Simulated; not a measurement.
# Work function of five layers of 1T-TiS₂

Five layers of 1T-TiS₂ between vacuum on both sides (PBE-D3(BJ), 18 × 18 k-points in the plane). The curve is the electrostatic potential energy of an electron, averaged over planes parallel to the surface; zero is the Fermi level.

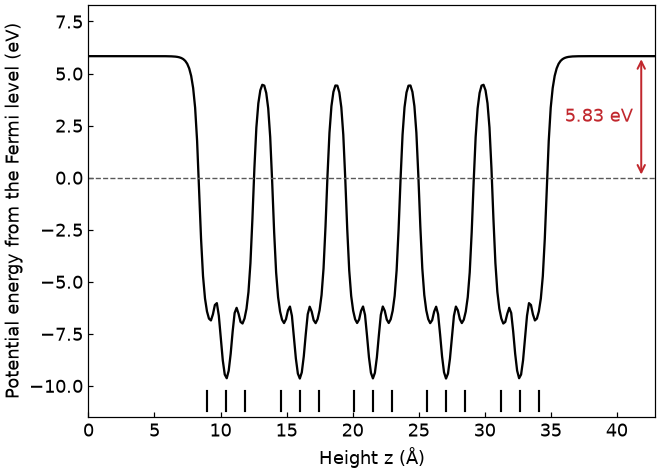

Away from the layers the potential is flat, and its height above the Fermi level is the work function: 5.83 eV on both faces. The ticks at the foot mark the 15 atomic layers, 25.1 Å from the first to the last. Near the atoms the curve depends on how their cores are smoothed; only its flat parts count here.

Values given without a source come from calculations.

Measured cost: 66 s on 4 threads of AMD EPYC 9R14 (Zen 4), shared host (SCF, bands and DOS, PBE-D3(BJ), TiS2, 15 atoms, k-mesh 18×18×1, cutoff 420 eV).
